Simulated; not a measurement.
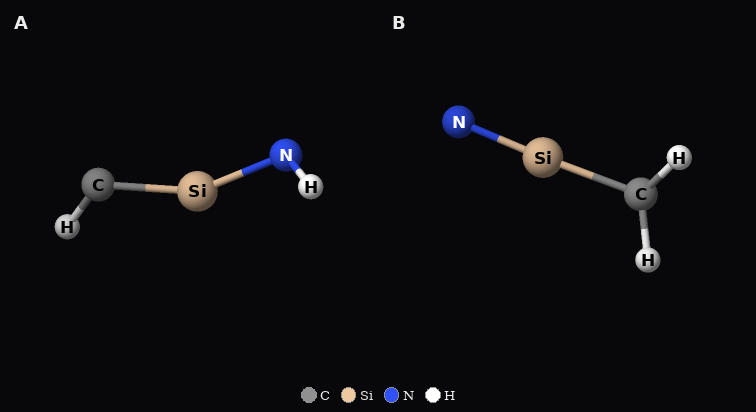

2 stationary structures of one formula. The species has charge −1 and is a spin singlet. Geometries: PBE-D4/def2-SVPD. Electronic energies: PBE-D4/def2-SVPD, without zero-point energy. No frequency run is at hand to confirm each as a minimum.

Which structure is the most stable?

B is lowest; A lies 20.6 kJ/mol above it (C1).

Run times: of two timed runs behind this (inputs of 5 atoms), the shorter needed 8 s of wall time and the longer 17 s, on 2 threads of Arm Neoverse V1. The hosts were shared with other jobs. The program was a development build.
